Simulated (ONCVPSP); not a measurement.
* Element: radium (Ra)
* Generator: ONCVPSP 4.0.1
* Type: optimised norm-conserving Vanderbilt (ONCV)
* Functional: PBE
* Relativity: fully relativistic
* Frozen core: [Xe] 4f14 5d10
* Valence charge: 10
* Reference configuration: 6s2 6p6 6d0.5 7s1.5
* Partial waves: 6s+7s: rc 2.55 bohr, ncon 4, nbas 8, qcut 3.5 1/bohr, 3 projectors, debl 2 Ha; 6p: rc 2.75 bohr, ncon 4, nbas 7, qcut 5.1 1/bohr, 3 projectors, debl 0.8 Ha; 6d: rc 4.00 bohr, ncon 5, nbas 10, qcut 2.1 1/bohr, 3 projectors, debl 0.8 Ha
* Local potential: polynomial inside 2.00 bohr (lpopt 3, dvloc0 0 Ha)
* Core correction: none

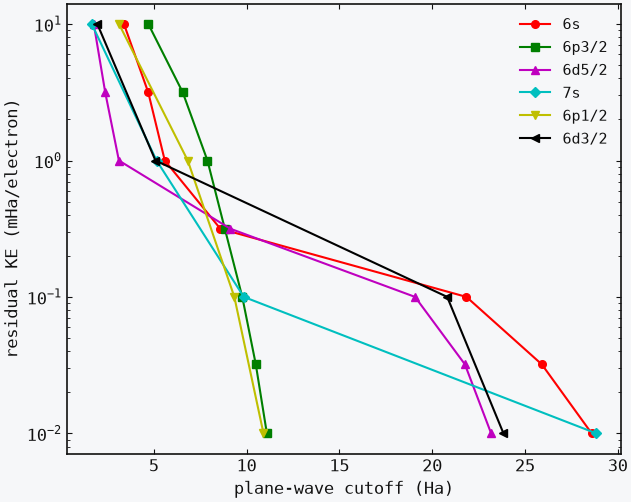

Residual kinetic energy of the pseudo-waves (the first of each channel, and further valence shells) beyond the plane-wave cutoff, as the generator prints it.

Read the cutoffs for an error of 1 mHa per electron.

6p3/2: 7.9 Ha; 6p1/2: 6.8 Ha; 6s: 5.6 Ha; 7s: 5.2 Ha; 6d3/2: 5.1 Ha; 6d5/2: 3.1 Ha.

Which cutoffs does the potential need for its occupied states?

7.9 Ha for 1 mHa and 22 Ha for 0.1 mHa per electron. The first is set by 6p3/2.

Which wave is the hardest at 1 mHa per electron, and which settings govern it?

6p3/2, with rc = 2.75 bohr and qcut = 5.1 1/bohr. The optimisation minimises, but can't always remove, the kinetic energy above qcut²/2 = 13.0 Ha, and a larger rc would as a rule soften the wave at some cost in transferability.

Run time: the ONCVPSP run behind this needed 8.1 s on one thread (processor not recorded).
